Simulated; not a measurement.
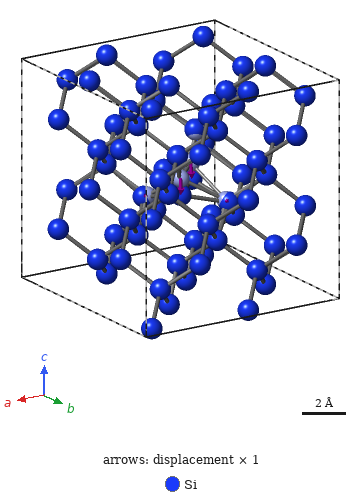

This is a relaxation of a defect cell of composition Si₆₅. The starting structure is drawn faded, the final one solid; purple arrows show the displacements, at their true length.

The picture is a ball-and-stick view of the cell of the calculation (origin shifted), seen from a free direction.

These are results of an electronic-structure code, DFT, PBEsol, PAW, plane waves, not measurements. (plane-wave cutoff 420 eV; k-point mesh 1 × 1 × 1; mesh shifted by (0.25, 0.25, 0.25); no spin polarisation; atoms relaxed in a fixed cell; force threshold 0.03 eV/Å; at most 80 steps)

Question: What happened in the run?

Answer: The energy falls by 17.992 eV per cell of the calculation in 7 accepted moves (8 points after the start). The largest force component goes from 35 to 0.019 eV/Å. The line search rejected the trial step at point 5 of the run. The atom that moves furthest is a Si atom (0.84 Å along −c). The cell stays as it was. Among the contacts that change: Si–Si 1.529 → 2.367 Å, Si–Si 1.572 → 2.353 Å, Si–Si 3.418 → 2.768 Å, Si–Si 3.387 → 2.768 Å. Bond angles that change, for instance: Si–Si–Si 92.7° → 115.3°, Si–Si–Si 134.8° → 112.6°, Si–Si–Si 132.6° → 112.5°. The run took about 29 s of wall time on a shared GPU.
